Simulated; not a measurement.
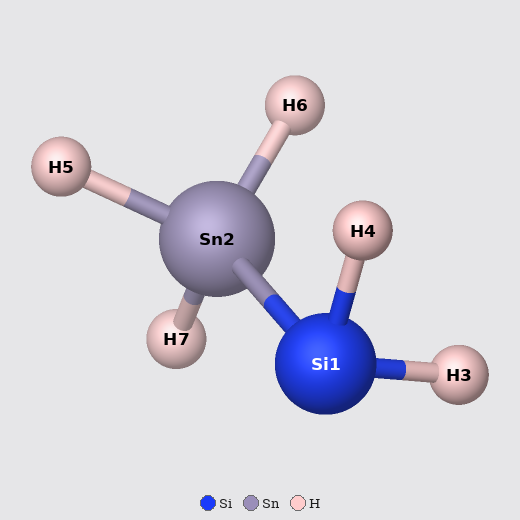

The atoms are numbered. Charge −1, singlet. The computed structure is the end point of a PBE0-D4/def2-TZVPD optimisation. No frequency run is at hand to confirm it as a minimum.

Give the bond lengths.

| bond | length (Å) |
| --- | --- |
| Si1–Sn2 | 2.599 |
| Si1–H3 | 1.537 |
| Si1–H4 | 1.537 |
| Sn2–H5 | 1.750 |
| Sn2–H6 | 1.754 |
| Sn2–H7 | 1.750 |

The PBE0-D4/def2-TZVPD relaxation behind this (7 atoms in its input) needed 39 s of wall time on 2 threads of Arm Neoverse V1. The host was shared, so the time is rough. The program was a development build.
